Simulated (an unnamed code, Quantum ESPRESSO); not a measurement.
# black arsenene, 1 layer against a metal electrode: the electrode's level over the Fermi level at a withheld member of a series

Method. Quantum ESPRESSO 7.5, PBE, GBRV ultrasoft. The slab is relaxed neutral under PBE-D3(BJ), then held. ESM with bc3: vacuum below and a metal electrode about 6 Å above the top atoms. Fermi-Dirac smearing of 0.004 Ry and a dense mesh. Charges are set per cell from the starting area. The series steps the charge of the slab (positive: electrons removed).

| charge of the slab | electrode's level over the Fermi level (eV) |
| --- | --- |
| 1 ×10¹³ e/cm² | 5.154 |
| 2 ×10¹³ e/cm² | 6.159 |
| 3 ×10¹³ e/cm² | 7.134 |
| 4.5 ×10¹³ e/cm² | 8.561 |
| 6 ×10¹³ e/cm² | 9.977 |
| 8 ×10¹³ e/cm² | 11.865 |

To predict: What is the electrode's level over the Fermi level at 7 ×10¹³ e/cm²?

**Worked estimate.** The rows at 6 ×10¹³ e/cm² and 8 ×10¹³ e/cm² give a slope of (11.865 − (9.977))/(8 − (6)) = 0.944, so a straight line gives 10.921 eV. A parabola through these and the row at 4.5 ×10¹³ e/cm² gives 10.921 eV.

**The withheld run.** 10.921 eV. The line misses by 0.000 and the parabola by 0.000 eV. Both misses are under 5 % of the step from the nearer row.

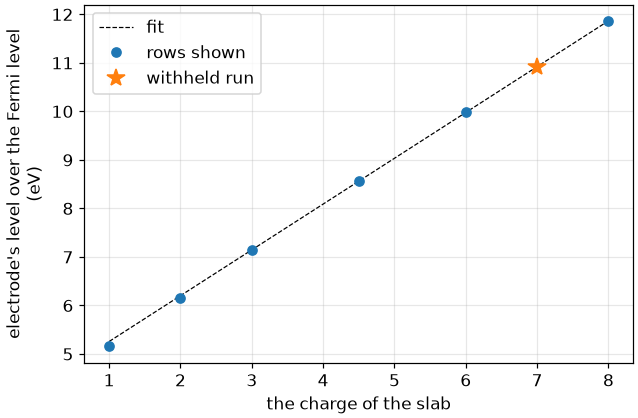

The rows shown, the fit and the withheld run.

Caveats: Vacuum fills the gap; ions don't answer the charge; added electrons can spill towards the electrode at the most negative charges. Charges count on the starting cell, which the relaxation changed by some per cent. Members without a usable value, or on the other side of zero field or charge, are not listed.

Wall times in the study that this comes from, which may hold more runs than are used here (Quantum ESPRESSO's pw.x, SCF, PBE, As, 4 atoms, k-mesh 16×20×1, cutoff 40 Ry): 10 runs, 3.3 to 5 min each, on 4 MPI ranks of Intel Xeon Platinum 8259CL at 2.50GHz (Skylake/Cascade Lake), shared host.
